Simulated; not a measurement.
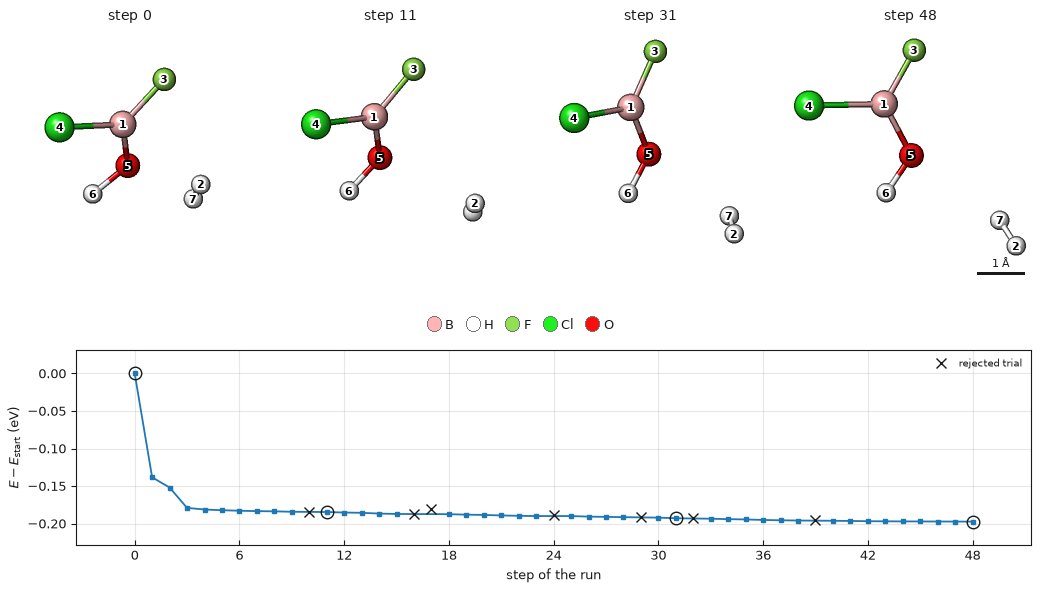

Frames of a relaxation of BH$_{3}$OClF, marked on the history of the run. Style: ball-and-stick. Shown from a free direction.

The run was meant to prepare an end point of a later path (reaction) calculation, from a guessed geometry; whether the relaxed structure still is that end point isn't judged here.

Computed with RKS PBE0/def2-SVP. (no spin polarisation; force threshold 0.03 eV/Å; at most 50 steps)

Question: What happens along the run?

Answer: The relaxation stopped without meeting its thresholds, so the last structure isn't shown to be converged. H2 moves most after the best rigid fit: 1.52 Å. By element the largest moves are H 1.52 Å, Cl 0.95 Å, F 0.94 Å, B 0.60 Å, O 0.49 Å. Near-neighbour distances that change, for instance: H2–H7 0.718 → 0.762 Å, B1–O5 1.372 → 1.342 Å. The energy falls by 0.197 eV in 41 accepted moves (48 points after the start). The largest force component goes from 1.8 to 0.045 eV/Å. The line search rejected the trial steps at points 10, 16, 17, 24, 29, 32, 39 of the run, counted from 0. The forces were under the threshold at step 18 (counted from 0), but the run went on from there. Cost: 80 s on 2 threads of Arm Neoverse V1, on a shared host, peak memory 0.17 GiB. From step 0 to 11: H2 moves most (0.60 Å), energy −0.185 eV. From step 11 to 31: F3 moves most (0.65 Å), energy −0.008 eV. From step 31 to 48: Cl4 moves most (0.78 Å), energy −0.005 eV.

```json
{"step": "0", "E − E(0), eV": "0.0000", "largest force component, eV/Å": "1.7965", "note": ""}
{"step": "1", "E − E(0), eV": "-0.1383", "largest force component, eV/Å": "0.5068", "note": ""}
{"step": "2", "E − E(0), eV": "-0.1519", "largest force component, eV/Å": "0.6515", "note": ""}
{"step": "3", "E − E(0), eV": "-0.1791", "largest force component, eV/Å": "0.2811", "note": ""}
{"step": "4", "E − E(0), eV": "-0.1812", "largest force component, eV/Å": "0.2369", "note": ""}
{"step": "5", "E − E(0), eV": "-0.1822", "largest force component, eV/Å": "0.0624", "note": ""}
{"step": "6", "E − E(0), eV": "-0.1828", "largest force component, eV/Å": "0.0541", "note": ""}
{"step": "7", "E − E(0), eV": "-0.1834", "largest force component, eV/Å": "0.0633", "note": ""}
{"step": "8", "E − E(0), eV": "-0.1837", "largest force component, eV/Å": "0.1336", "note": ""}
{"step": "9", "E − E(0), eV": "-0.1842", "largest force component, eV/Å": "0.1074", "note": ""}
{"step": "10", "E − E(0), eV": "-0.1839", "largest force component, eV/Å": "0.2673", "note": "rejected"}
{"step": "12", "E − E(0), eV": "-0.1852", "largest force component, eV/Å": "0.1640", "note": ""}
{"step": "14", "E − E(0), eV": "-0.1866", "largest force component, eV/Å": "0.0798", "note": ""}
{"step": "16", "E − E(0), eV": "-0.1868", "largest force component, eV/Å": "0.2397", "note": "rejected"}
{"step": "18", "E − E(0), eV": "-0.1874", "largest force component, eV/Å": "0.0236", "note": ""}
{"step": "20", "E − E(0), eV": "-0.1885", "largest force component, eV/Å": "0.0818", "note": ""}
{"step": "22", "E − E(0), eV": "-0.1896", "largest force component, eV/Å": "0.0598", "note": ""}
{"step": "24", "E − E(0), eV": "-0.1889", "largest force component, eV/Å": "0.1871", "note": "rejected"}
{"step": "26", "E − E(0), eV": "-0.1907", "largest force component, eV/Å": "0.0530", "note": ""}
{"step": "28", "E − E(0), eV": "-0.1914", "largest force component, eV/Å": "0.0748", "note": ""}
{"step": "30", "E − E(0), eV": "-0.1920", "largest force component, eV/Å": "0.0300", "note": ""}
{"step": "32", "E − E(0), eV": "-0.1928", "largest force component, eV/Å": "0.1594", "note": "rejected"}
{"step": "34", "E − E(0), eV": "-0.1940", "largest force component, eV/Å": "0.1019", "note": ""}
{"step": "36", "E − E(0), eV": "-0.1951", "largest force component, eV/Å": "0.0717", "note": ""}
{"step": "38", "E − E(0), eV": "-0.1959", "largest force component, eV/Å": "0.0892", "note": ""}
{"step": "40", "E − E(0), eV": "-0.1962", "largest force component, eV/Å": "0.0863", "note": ""}
{"step": "42", "E − E(0), eV": "-0.1968", "largest force component, eV/Å": "0.0490", "note": ""}
{"step": "44", "E − E(0), eV": "-0.1971", "largest force component, eV/Å": "0.0422", "note": ""}
{"step": "46", "E − E(0), eV": "-0.1972", "largest force component, eV/Å": "0.0408", "note": ""}
{"step": "48", "E − E(0), eV": "-0.1973", "largest force component, eV/Å": "0.0451", "note": ""}
```

Limits of the set-up: the start holds two separate molecules, 2.2 Å apart at their closest, whose relative position is a soft coordinate and is computed without a dispersion correction.
